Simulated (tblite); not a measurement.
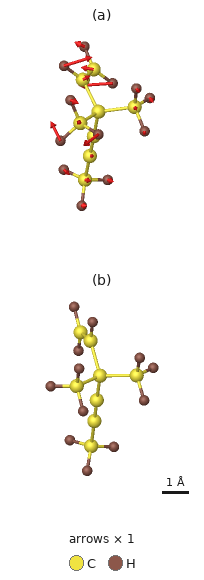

The structure of C₈H₁₂ before (top) and after (bottom) a relaxation, at one scale. The red arrows give the displacements, at their true length.

Style: ball-and-stick. Shown from a free direction.

Method: GFN2-xTB geometry optimisation, gas phase in tblite. 

What changed between the two?

Answer. The energy falls by 51.6 kJ/mol in 121 geometry steps. The atom that moves furthest after the best rigid fit is an H atom (1.39 Å). Largest moves by element: H 1.39 Å, C 0.53 Å. Among the contacts that change: C–H 1.127 → 1.088 Å, C–C 1.500 → 1.537 Å, C–C 1.477 → 1.448 Å, C–C 1.340 → 1.318 Å. Among the angles between lasting bonds that change: C–C–C 114.9° → 125.8°, C–C–H 122.9° → 113.7°, C–C–C 105.5° → 111.9°. Among other motions, groups turn about C–C by about 50°, C–C by about 35°. Cost: 4.8 s on 1 thread of Intel(R) Xeon(R) Processor @ 2.50GHz, on a shared host.
